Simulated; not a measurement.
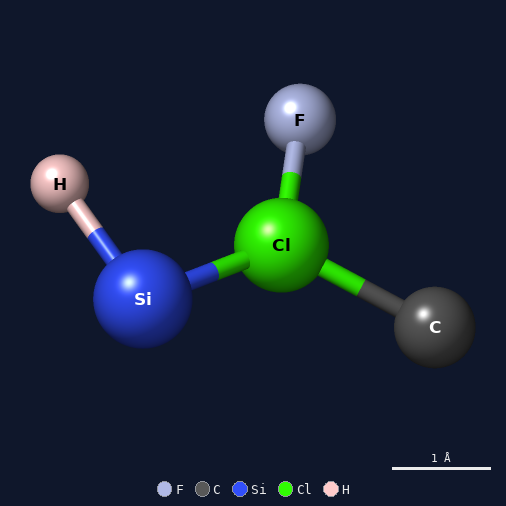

The picture shows the input geometry.

The calculation was set up as follows.

```yaml
crystal:
  periodic: [false, false, false]
  atoms:
    - {symbol: F, position_ang: [-0.898056, -0.951570, 1.118667]}
    - {symbol: C, position_ang: [-1.787704, 0.146550, -1.204710]}
    - {symbol: Si, position_ang: [1.204868, 0.651324, -0.449350]}
    - {symbol: Cl, position_ang: [-0.385550, -0.048625, -0.124888]}
    - {symbol: H, position_ang: [1.786889, 0.062135, 0.853343]}
basis:
  gaussian: {orbitals: def2-SVPD}
total_charge: -1
hamiltonian: {xc: pbe, dispersion: d4}
relax: {f_tol: 0.03, max_steps: 250}
```

Command:

```sh
dft run in.yaml --threads 2 --pin off --events-out ev --progress --plain --max-ram 4352MiB
```

Result (its end):

```
mean field -24142.25987272 eV, -887.2116861109 hartree, gradient 2.0e-5 eV, S^2 0.000000; 2 other end points of the search recorded, 0 dependent functions left out
the calculation of the forces begins
reference -24142.25991431 eV, -887.2116876393 hartree; 24, 24 occupied and 78, 78 virtual orbitals, 922 factors
Total energy: -24142.39854336 eV, -887.2167821630 hartree
Atom 0 at    -0.801550    -1.145320     1.495889 Å, force     0.000231    -0.000313     0.000818 eV/Å
Atom 1 at    -1.922350     0.185182    -1.341672 Å, force    -0.000536     0.000008    -0.000639 eV/Å
Atom 2 at     1.563066     0.764691    -0.448772 Å, force     0.000940    -0.001274     0.002974 eV/Å
Atom 3 at    -0.617994     0.041231    -0.400677 Å, force    -0.000890     0.000261    -0.000587 eV/Å
Atom 4 at     1.699275     0.014030     0.888294 Å, force     0.000255     0.001318    -0.002566 eV/Å
Dipole moment:     0.463787     0.409226    -0.439465 e Å
```

The calculation behind this (5 atoms in its input) took 16 s of wall time on 2 threads of Arm Neoverse V2. The host was shared, and the program was a development build.
